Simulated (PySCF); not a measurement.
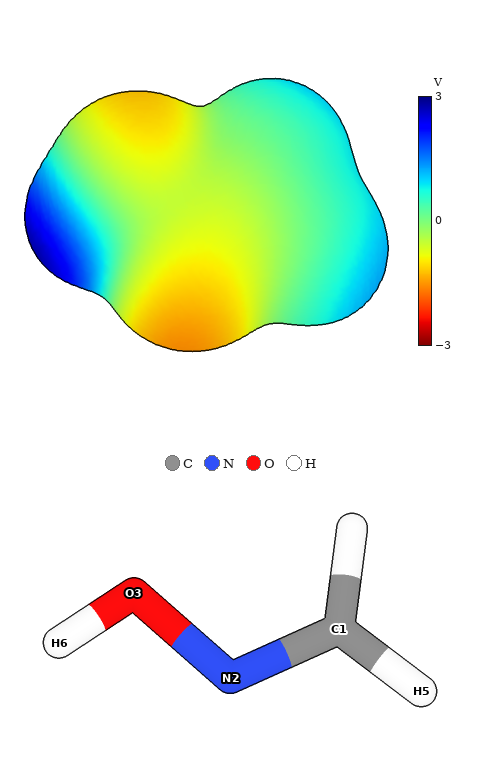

The picture shows: CH3NO (formaldoxime). The molecular electrostatic potential painted on the density surface at 0.002 e/bohr³, seen at a tilt; red is negative and blue positive. The bare structure is drawn below in the same view.

Geometry: PBE0-D3(BJ)/def2-SVP.

Computed with PySCF 2.14.0, PBE0/pcSseg-1, SCF density, in a methanol solvent model, non-relativistic.

The calculation's input:

```
{"job": {"xc": "PBE0", "basis": "pcSseg-1", "solvent": "methanol", "kind": "nmr", "pop": true}, "charge": 0, "multiplicity": 1}
C     -0.869321     0.135090     0.196830
N      0.305423    -0.095929    -0.224171
O      1.253183     0.077695     0.740281
H     -1.077658     0.441982     1.231765
H     -1.684723     0.014784    -0.520531
H      2.077521    -0.122805     0.283917
```

Command:

```sh
OMP_NUM_THREADS=1 python ens_run.py task.json out
```

Question: Describe the electrostatic potential map.

Answer: The most negative region (about −1.5 V) lies over N2, the most positive (about +2.7 V) over H6. N2 is a likely acceptor of a hydrogen bond.

Time and hardware: the PBE0/pcSseg-1 NMR shielding run behind this (6 atoms in its input) took 3.6 s of wall time on one thread of Arm Neoverse V1, with a peak memory of 0.34 GiB. The host was shared, so the time is rough.
